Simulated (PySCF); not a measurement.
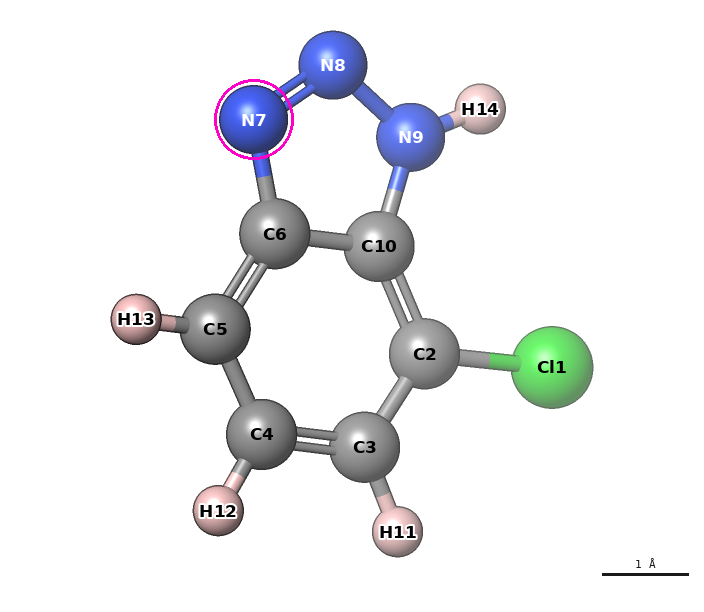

Orthographic view. Atoms fade into the background with distance from the viewer. Computed geometry: GFN2-xTB optimisation. No frequency run is at hand to confirm it as a minimum.

Question: Which atoms are bonded to the circled atom?

Answer: The circled atom is N7; it is bonded to C6, N8.

Question: Which atom is nearest the viewer?

Answer: H13, 1.4 Å in front of the mean position.

Question: What is the shortest path along bonds from the circled atom to H12?

Answer: N7–C6–C5–C4–H12, 4 bonds; through space the two are 4.62 Å apart.

Question: Which two atoms are farthest apart in space?

Answer: H12 and H14, 5.96 Å.

The TDDFT wB97X-D/def2-SVPD run behind this (14 atoms in its input) needed 80 s on one thread (processor not recorded).
